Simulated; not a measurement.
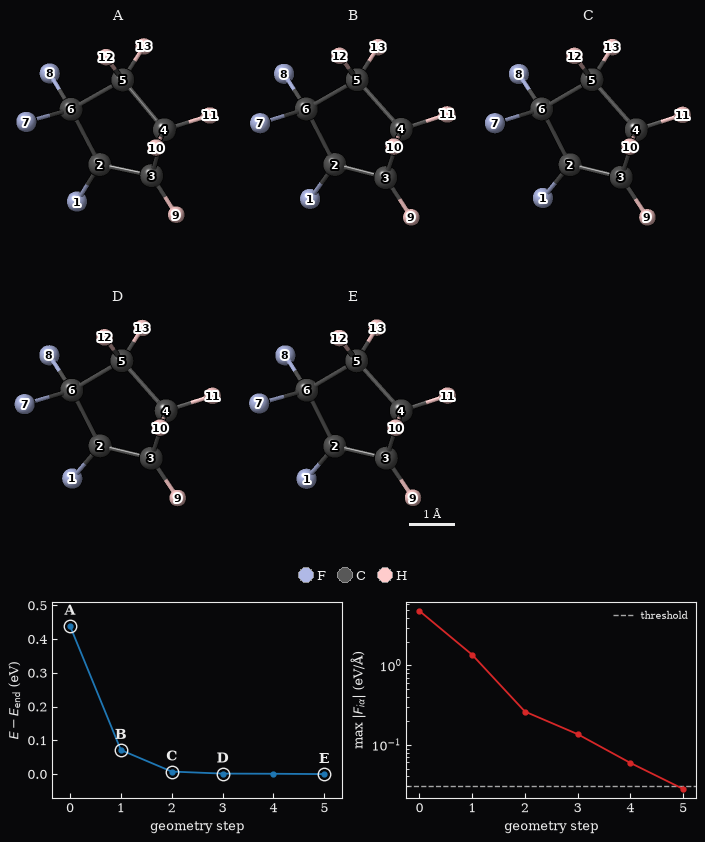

Frames of a relaxation of C5H5F3 (coarse preliminary run), marked on the history of the run. The picture is a ball-and-stick view, seen at a tilt.

The start comes from a force field.

All numbers below come from RKS PBE-D4/def2-SVP.

The input:
```yaml
crystal:
  periodic: [false, false, false]
  atoms:
    - {symbol: F, position_ang: [-1.544200, -0.772700, 2.012700]}
    - {symbol: C, position_ang: [-0.763300, -0.423500, 0.991200]}
    - {symbol: C, position_ang: [-0.284300, -1.340200, 0.155300]}
    - {symbol: C, position_ang: [0.725700, -0.689800, -0.837300]}
    - {symbol: C, position_ang: [0.297500, 0.778900, -0.737800]}
    - {symbol: C, position_ang: [-0.287900, 0.970500, 0.676900]}
    - {symbol: F, position_ang: [0.699100, 1.376100, 1.542000]}
    - {symbol: F, position_ang: [-1.230200, 1.902700, 0.666200]}
    - {symbol: H, position_ang: [-0.440200, -2.385300, 0.280700]}
    - {symbol: H, position_ang: [1.701700, -0.885000, -0.552200]}
    - {symbol: H, position_ang: [0.453800, -1.070400, -1.824600]}
    - {symbol: H, position_ang: [1.193900, 1.426100, -0.864300]}
    - {symbol: H, position_ang: [-0.501100, 1.077900, -1.494100]}
basis:
  gaussian: {orbitals: def2-SVP}
hamiltonian: {xc: pbe, dispersion: d4}
relax: {f_tol: 0.03, max_steps: 200}
```

Command:
```bash
dft run in.yaml --threads 4 --pin off --events-out ev --progress --plain --max-ram 11315MiB
```

**What happens along the run?**

F1 moves most after the best rigid fit: 0.15 Å. By element the largest moves are F 0.15 Å, H 0.11 Å, C 0.09 Å. Near-neighbour distances that change, for instance: C4–H10 1.035 → 1.113 Å, C3–C4 1.558 → 1.508 Å, C6–F8 1.326 → 1.370 Å, C3–H9 1.064 → 1.099 Å. Bond angles that change, for instance: H10–C4–H11 114.7° → 106.2°, C3–C4–H11 105.6° → 112.7°, F1–C2–C3 120.8° → 127.8°. Over 5 geometry steps the energy falls by 0.440 eV. The largest force component goes from 4.9 to 0.028 eV/Å. From step 0 to 1: F1 moves most (0.08 Å), energy −0.368 eV. From step 1 to 2: F1 moves most (0.06 Å), energy −0.064 eV. From step 2 to 3: F1 moves most (0.02 Å), energy −0.006 eV. From step 3 to 5: F8 moves most (0.03 Å), energy −0.001 eV.

```tsv
step	E − E(0), eV	largest force component, eV/Å
0	0.0000	4.8588
1	-0.3682	1.3638
2	-0.4322	0.2628
3	-0.4382	0.1365
4	-0.4387	0.0593
5	-0.4397	0.0279
```

Run time: a run of the calculation behind this (13 atoms in its input) took 12 s (wall time) on 4 threads of Arm Neoverse V2. The host was shared, so the time is rough. The program was a development build.
